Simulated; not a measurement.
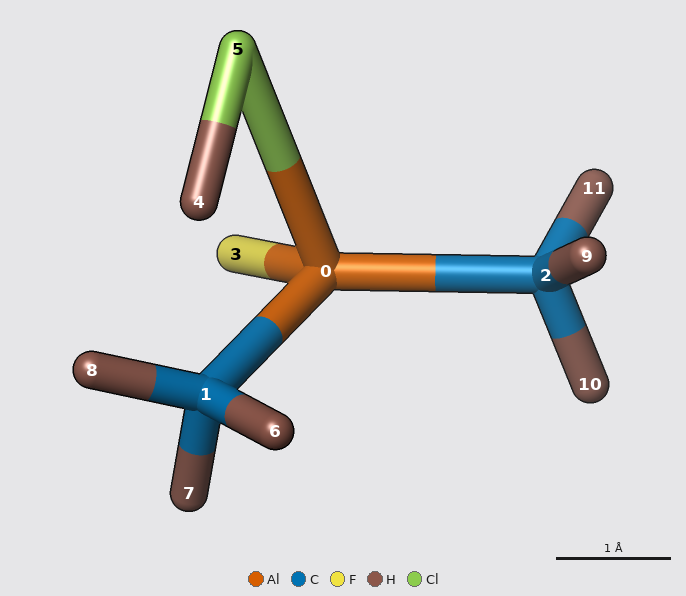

The picture shows the input geometry. Atoms are numbered from 0, in the order of the input.

Input:

```yaml
crystal:
  periodic: [false, false, false]
  atoms:
    - {symbol: Al, position_ang: [-0.556785, -0.334166, 0.206558]}
    - {symbol: C, position_ang: [1.109307, 0.344800, 1.127201]}
    - {symbol: C, position_ang: [-0.492185, -0.761097, -1.680807]}
    - {symbol: F, position_ang: [-1.531267, -1.184293, 1.242912]}
    - {symbol: H, position_ang: [-0.162319, 1.465930, 0.917963]}
    - {symbol: Cl, position_ang: [-1.376999, 1.986239, 0.440986]}
    - {symbol: H, position_ang: [1.870072, 0.675219, 0.416459]}
    - {symbol: H, position_ang: [1.425840, -0.631365, 1.524004]}
    - {symbol: H, position_ang: [1.155921, 0.999649, 2.005305]}
    - {symbol: H, position_ang: [-0.032881, 0.043199, -2.260311]}
    - {symbol: H, position_ang: [0.087764, -1.671176, -1.862158]}
    - {symbol: H, position_ang: [-1.496367, -0.932940, -2.078212]}
basis:
  gaussian: {orbitals: def2-SVP}
hamiltonian: {xc: {name: CAM-B3LYP}, dispersion: d4}
relax: {f_tol: 0.01, max_steps: 60, escape_saddle: true}
```

It was started with:

```sh
dft run in.yaml --threads 8 --pin off --events-out ev --progress --plain --max-ram 19148MiB
```

What the program printed:

```
Error: invalid value for `relax.escape_saddle`: a Gaussian basis doesn't support `true`; leave it out, and run phonons on the result
```

The input was rejected before any iteration.

The CAM-B3LYP-D4/def2-SVP relaxation behind this (12 atoms in its input) lasted 0.05 s of wall time on 8 threads of Arm Neoverse V2. The host was shared with other jobs. The program was a development build.
